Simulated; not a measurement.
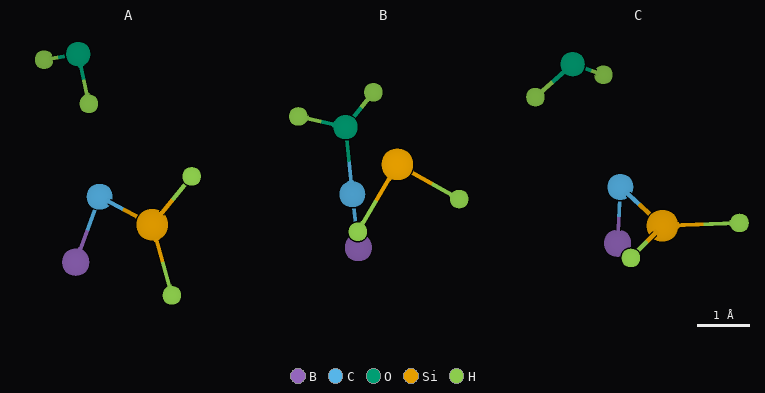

3 geometries from one relaxation of CH₄BOSi (charge −1), in shuffled order. Style: ball-and-stick. Shown from a free direction.

It is one of the separated reactants of a reaction.

The calculation used RKS PBE-D4/def2-SVPD. (force threshold 0.03 eV/Å; at most 250 steps)

Put them in the order of the run, from the start to the converged end.

Answer. B, C, A. They are steps 0, 14, 42, at +192.0 kcal/mol, +17.7 kcal/mol relative to the last. An H atom moves most after the best rigid fit: 1.84 Å. By element the largest moves are H 1.84 Å, O 1.52 Å, Si 1.29 Å, B 0.87 Å, C 0.65 Å. Among the contacts that change: O–Si 2.151 → 4.032 Å, C–O 1.471 → 2.855 Å, B–Si 3.411 → 2.453 Å, C–Si 2.629 → 1.728 Å. New bonds form: C–Si (2.63 → 1.73 Å). Bonds break: C–O (1.47 → 2.86 Å). Among the angles between lasting bonds that change: H–O–H 118.7° → 101.2°, H–Si–H 94.4° → 103.5°. Over 38 accepted moves (42 points after the start) the energy falls by 192.0 kcal/mol. The largest force component goes from 15 to 0.0057 eV/Å. The line search rejected the trial steps at points 21, 26, 33, 38 of the run. The forces were under the threshold at step 39, but the run went on from there. Cost: 120 s on 2 threads of Arm Neoverse V1, on a shared host.
